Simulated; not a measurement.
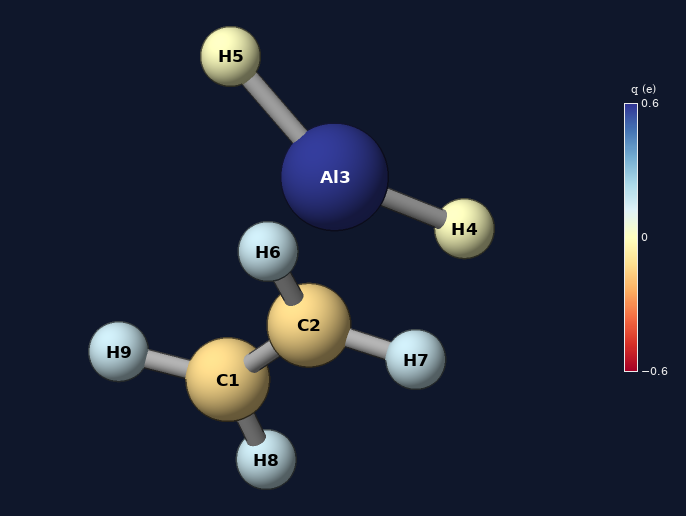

Atoms are coloured by their Mulliken charges. State: charge +1, singlet. Computed geometry: PBE-D4/def2-SVP optimisation. No frequency run is at hand to confirm it as a minimum. Level of theory: RKS PBE-D4/def2-SVP.

Which atom carries the highest charge (most positive or least negative)?

Al3 (0.59 e).

And the lowest?

C1, C2 (−0.13 e).

List the Mulliken charges.

```json
{"atom": "C1", "value (e)": "−0.13"}
{"atom": "C2", "value (e)": "−0.13"}
{"atom": "Al3", "value (e)": "0.59"}
{"atom": "H4", "value (e)": "0.00"}
{"atom": "H5", "value (e)": "0.00"}
{"atom": "H6", "value (e)": "0.17"}
{"atom": "H7", "value (e)": "0.17"}
{"atom": "H8", "value (e)": "0.17"}
{"atom": "H9", "value (e)": "0.17"}
```

Mulliken values depend strongly on the basis set and can even reverse the polarity of a bond.

Run time: the run behind this (9 atoms in its input) took 20 s of wall time on 2 threads of Arm Neoverse V1. The host was shared, so the time is rough. The program was a development build.
